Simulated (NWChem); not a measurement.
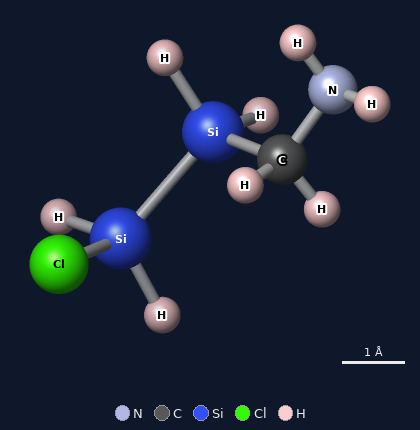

Figure 1. The input geometry (ball-and-stick view, seen at a tilt). Bond lengths as drawn: Cl–Si 2.07 Å, C–H 1.10 Å, C–N 1.46 Å, C–Si 1.89 Å, H–N 1.01 Å, H–Si 1.49 Å and Si–Si 2.34 Å.

## CH$_{8}$ClNSi$_{2}$: energy and gradient calculation (part 1 of 2)

- system: CH$_{8}$ClNSi$_{2}$, SMILES NC[SiH2][SiH2]Cl
- method: HF/3-21G, RHF (NWChem 7.3.0)

The geometry comes from this level: PBE0-D4/def2-TZVP.

**The input**
```
START ch8clnsi2
TITLE "CH8ClNSi2"
memory 2200 mb

GEOMETRY noautosym nocenter noautoz
  N       -0.161800       2.096700       1.236500
  C       -0.623400       0.962900       0.444600
  Si       0.721800      -0.357100       0.360500
  Si       0.096500      -2.061100      -1.116800
  Cl      -0.347200      -1.203300      -2.949000
  H       -0.886300       2.798700       1.325000
  H        0.632300       2.543900       0.796500
  H       -1.485200       0.508900       0.945500
  H       -0.952800       1.209100      -0.576700
  H        1.985400       0.250300      -0.147000
  H        0.987100      -0.944200       1.702300
  H        1.176500      -3.056400      -1.339300
  H       -1.122600      -2.783100      -0.667300
END

BASIS spherical bse
  * library 3-21G
END

SCF
  nopen 0
  rhf
  thresh 1e-08
  maxiter 80
END

TASK scf gradient
```

Machine: 1 thread of Intel Xeon (Granite Rapids), 16 GiB of memory available, shared host.

Run as:
```bash
nwchem ch8clnsi2.nw > ch8clnsi2.out
```

**Log**
```
Northwest Computational Chemistry Package (NWChem) 7.3.0
             --------------------------------------------------------

           Job information
           ---------------

    nwchem branch   = 7.3.0
    use scalapack   = T
    input           = ch8clnsi2.nw
    prefix          = ch8clnsi2.
    data base       = ./ch8clnsi2.db
    status          = startup
    nproc           =        1

           Memory information
           ------------------

    heap     =     72089598 doubles =      550.0 Mbytes
    stack    =     72089595 doubles =      550.0 Mbytes
    global   =    144179200 doubles =     1100.0 Mbytes (distinct from heap & stack)
    total    =    288358393 doubles =     2200.0 Mbytes
    verify   = yes
    hardfail = no

           Directory information
           ---------------------

  0 permanent = .
  0 scratch   = .

                                NWChem Input Module
                                -------------------

                                     CH8ClNSi2
                                     ---------

 Scaling coordinates for geometry "geometry" by  1.889725989
 (inverse scale =  0.529177249)

                             Geometry "geometry" -> ""
                             -------------------------

 Output coordinates in angstroms (scale by  1.889725989 to convert to a.u.)

  No.       Tag          Charge          X              Y              Z
 ---- ---------------- ---------- -------------- -------------- --------------
    1 N                    7.0000    -0.16180000     2.09670000     1.23650000
    2 C                    6.0000    -0.62340000     0.96290000     0.44460000
    3 Si                  14.0000     0.72180000    -0.35710000     0.36050000
    4 Si                  14.0000     0.09650000    -2.06110000    -1.11680000
    5 Cl                  17.0000    -0.34720000    -1.20330000    -2.94900000
    6 H                    1.0000    -0.88630000     2.79870000     1.32500000
    7 H                    1.0000     0.63230000     2.54390000     0.79650000
    8 H                    1.0000    -1.48520000     0.50890000     0.94550000
    9 H                    1.0000    -0.95280000     1.20910000    -0.57670000
   10 H                    1.0000     1.98540000     0.25030000    -0.14700000
   11 H                    1.0000     0.98710000    -0.94420000     1.70230000
   12 H                    1.0000     1.17650000    -3.05640000    -1.33930000
   13 H                    1.0000    -1.12260000    -2.78310000    -0.66730000

      Atomic Mass
      -----------

      N                 14.003070
      C                 12.000000
      Si                27.976930
      Cl                34.968850
      H                  1.007825

 Effective nuclear repulsion energy (a.u.)     343.3518494810

            Nuclear Dipole moment (a.u.)
            ----------------------------
        X                 Y               Z
 ---------------- ---------------- ----------------
     1.9184498236   -62.9834333638   -89.4957220658

            XYZ format geometry
            -------------------
    13
 geometry
 N                    -0.16180000     2.09670000     1.23650000
 C                    -0.62340000     0.96290000     0.44460000
 Si                    0.72180000    -0.35710000     0.36050000
 Si                    0.09650000    -2.06110000    -1.11680000
 Cl                   -0.34720000    -1.20330000    -2.94900000
 H                    -0.88630000     2.79870000     1.32500000
 H                     0.63230000     2.54390000     0.79650000
 H                    -1.48520000     0.50890000     0.94550000
 H                    -0.95280000     1.20910000    -0.57670000
 H                     1.98540000     0.25030000    -0.14700000
 H                     0.98710000    -0.94420000     1.70230000
 H                     1.17650000    -3.05640000    -1.33930000
 H                    -1.12260000    -2.78310000    -0.66730000

 ==============================================================================
                                internuclear distances
 ------------------------------------------------------------------------------
       center one      |      center two      | atomic units |  angstroms
 ------------------------------------------------------------------------------
    2 C                |   1 N                |     2.75517  |     1.45797
    3 Si               |   2 C                |     3.56505  |     1.88654
    4 Si               |   3 Si               |     4.42254  |     2.34031
    5 Cl               |   4 Si               |     3.91390  |     2.07115
    6 H                |   1 N                |     1.91370  |     1.01269
    7 H                |   1 N                |     1.91244  |     1.01202
    8 H                |   2 C                |     2.06985  |     1.09532
    9 H                |   2 C                |     2.08056  |     1.10099
   10 H                |   3 Si               |     2.81764  |     1.49103
   11 H                |   3 Si               |     2.81277  |     1.48845
   12 H                |   4 Si               |     2.80707  |     1.48544
   13 H                |   4 Si               |     2.80899  |     1.48645
 ------------------------------------------------------------------------------
                         number of included internuclear distances:         12
 ==============================================================================

 ==============================================================================
                                 internuclear angles
 ------------------------------------------------------------------------------
        center 1       |       center 2       |       center 3       |  degrees
 ------------------------------------------------------------------------------
    2 C                |   1 N                |   6 H                |   111.10
    2 C                |   1 N                |   7 H                |   110.85
    6 H                |   1 N                |   7 H                |   107.04
    1 N                |   2 C                |   3 Si               |   110.03
    1 N                |   2 C                |   8 H                |   108.85
    1 N                |   2 C                |   9 H                |   115.13
    3 Si               |   2 C                |   8 H                |   106.94
    3 Si               |   2 C                |   9 H                |   109.17
    8 H                |   2 C                |   9 H                |   106.35
    2 C                |   3 Si               |   4 Si               |   110.31
    2 C                |   3 Si               |  10 H                |   109.54
    2 C                |   3 Si               |  11 H                |   111.28
    4 Si               |   3 Si               |  10 H                |   107.95
    4 Si               |   3 Si               |  11 H                |   109.24
   10 H                |   3 Si               |  11 H                |   108.45
    3 Si               |   4 Si               |   5 Cl               |   108.31
    3 Si               |   4 Si               |  12 H                |   112.84
    3 Si               |   4 Si               |  13 H                |   112.45
    5 Cl               |   4 Si               |  12 H                |   107.50
    5 Cl               |   4 Si               |  13 H                |   107.04
   12 H                |   4 Si               |  13 H                |   108.43
 ------------------------------------------------------------------------------
                            number of included internuclear angles:         21
 ==============================================================================

 Summary of "ao basis" -> "" (spherical)
 ------------------------------------------------------------------------------
       Tag                 Description            Shells   Functions and Types
 ---------------- ------------------------------  ------  ---------------------
 *                           3-21G                    on all atoms

                      Basis "ao basis" -> "ao basis" (spherical)
                      -----
  [basis functions not shown]

 Summary of "ao basis" -> "ao basis" (spherical)
 ------------------------------------------------------------------------------
       Tag                 Description            Shells   Functions and Types
 ---------------- ------------------------------  ------  ---------------------
 N                           3-21G                   5        9   3s2p
 C                           3-21G                   5        9   3s2p
 Si                          3-21G                   7       13   4s3p
 Cl                          3-21G                   7       13   4s3p
 H                           3-21G                   2        2   2s

                                 NWChem SCF Module
                                 -----------------

                                     CH8ClNSi2

  ao basis        = "ao basis"
  functions       =    73
  atoms           =    13
  closed shells   =    33
  open shells     =     0
  charge          =   0.00
  wavefunction    = RHF
  input vectors   = atomic
  output vectors  = ./ch8clnsi2.movecs
  use symmetry    = F
  symmetry adapt  = F

 Summary of "ao basis" -> "ao basis" (spherical)
 ------------------------------------------------------------------------------
       Tag                 Description            Shells   Functions and Types
 ---------------- ------------------------------  ------  ---------------------
 N                           3-21G                   5        9   3s2p
 C                           3-21G                   5        9   3s2p
 Si                          3-21G                   7       13   4s3p
 Cl                          3-21G                   7       13   4s3p
 H                           3-21G                   2        2   2s

 Forming initial guess at       0.0s

      Superposition of Atomic Density Guess
      -------------------------------------

 Sum of atomic energies:       -1127.39740356

      Non-variational initial energy
      ------------------------------

 Total energy =   -1129.531953
 1-e energy   =   -2242.444430
 2-e energy   =     769.560628
 HOMO         =      -0.274888
 LUMO         =       0.046466

 Starting SCF solution at       0.1s

 ----------------------------------------------
         Quadratically convergent ROHF

 Convergence threshold     :          1.000E-08
 Maximum no. of iterations :           80
 Final Fock-matrix accuracy:          1.000E-10
 ----------------------------------------------

              iter       energy          gnorm     gmax       time
             ----- ------------------- --------- --------- --------
                 1    -1128.4970129756  7.32D-01  1.24D-01      0.3
                 2    -1128.5428794954  2.47D-01  7.40D-02      0.6
                 3    -1128.5475593806  1.20D-02  2.40D-03      1.1
                 4    -1128.5475830873  1.02D-04  1.75D-05      1.9
                 5    -1128.5475830886  7.21D-09  1.18D-09      3.4

       Final RHF  results
       ------------------

         Total SCF energy =  -1128.547583088610
      One-electron energy =  -2244.579805384915
      Two-electron energy =    772.680372815340
 Nuclear repulsion energy =    343.351849480965

        Time for solution =      3.3s

             Final eigenvalues
             -----------------

              1
    1 -104.0927
    2  -68.3372
    3  -68.3030
    4  -15.4705
    5  -11.2016
    6  -10.4882
    7   -7.9515
    8   -7.9475
    9   -7.9475
   10   -6.1533
   11   -6.1160
   12   -4.2492
   13   -4.2476
   14   -4.2472
   15   -4.2116
   16   -4.2112
   17   -4.2107
   18   -1.1856
   19   -1.1032
   20   -0.9148
   21   -0.7647
   22   -0.6972
   23   -0.6515
   24   -0.6224
   25   -0.5689
   26   -0.5354
   27   -0.5217
   28   -0.4877
   29   -0.4814
   30   -0.4611
   31   -0.4446
   32   -0.4034
   33   -0.3796
   34    0.1004
   35    0.1394
   36    0.1548
   37    0.2137
   38    0.2365
   39    0.2624
   40    0.2660
   41    0.2990
   42    0.3085
   43    0.3302

                       ROHF Final Molecular Orbital Analysis
                       -------------------------------------

 Vector   18  Occ=2.000000D+00  E=-1.185572D+00
              MO Center= -2.7D-01,  1.9D+00,  9.7D-01, r^2= 9.3D-01
   Bfn.  Coefficient  Atom+Function         Bfn.  Coefficient  Atom+Function
  ----- ------------  ---------------      ----- ------------  ---------------
     6      0.604168   1 N  s                15      0.212925   2 C  s
     1     -0.199968   1 N  s                 2      0.177903   1 N  s

 Vector   19  Occ=2.000000D+00  E=-1.103155D+00
              MO Center= -2.9D-01, -1.3D+00, -2.7D+00, r^2= 9.4D-01
   Bfn.  Coefficient  Atom+Function         Bfn.  Coefficient  Atom+Function
  ----- ------------  ---------------      ----- ------------  ---------------
    50      0.543902   5 Cl s                54      0.526053   5 Cl s
    46     -0.446949   5 Cl s

 Vector   20  Occ=2.000000D+00  E=-9.147717D-01
              MO Center= -5.0D-01,  1.1D+00,  5.2D-01, r^2= 2.0D+00
   Bfn.  Coefficient  Atom+Function         Bfn.  Coefficient  Atom+Function
  ----- ------------  ---------------      ----- ------------  ---------------
    15      0.579764   2 C  s                 6     -0.322038   1 N  s
    10     -0.173200   2 C  s                11      0.153402   2 C  s

 Vector   21  Occ=2.000000D+00  E=-7.646505D-01
              MO Center=  2.7D-01, -1.2D+00, -5.3D-01, r^2= 4.3D+00
   Bfn.  Coefficient  Atom+Function         Bfn.  Coefficient  Atom+Function
  ----- ------------  ---------------      ----- ------------  ---------------
    37      0.291744   4 Si s                41      0.280353   4 Si s
    33     -0.228292   4 Si s                24      0.226340   3 Si s
    28      0.197065   3 Si s                54     -0.189341   5 Cl s
    20     -0.181781   3 Si s

 Vector   22  Occ=2.000000D+00  E=-6.971601D-01
              MO Center=  1.4D-01, -1.9D-01, -1.4D-02, r^2= 6.6D+00
   Bfn.  Coefficient  Atom+Function         Bfn.  Coefficient  Atom+Function
  ----- ------------  ---------------      ----- ------------  ---------------
    41     -0.260292   4 Si s                28      0.237803   3 Si s
    37     -0.192273   4 Si s                24      0.180379   3 Si s
     3      0.177050   1 N  px               33      0.161579   4 Si s
    20     -0.159758   3 Si s                 7      0.155197   1 N  px
```

The NWChem run behind this (13 atoms in its input) needed 5.1 s of wall time on one thread of Intel Xeon 6975P-C (Granite Rapids). The machine was shared, so the time is rough.
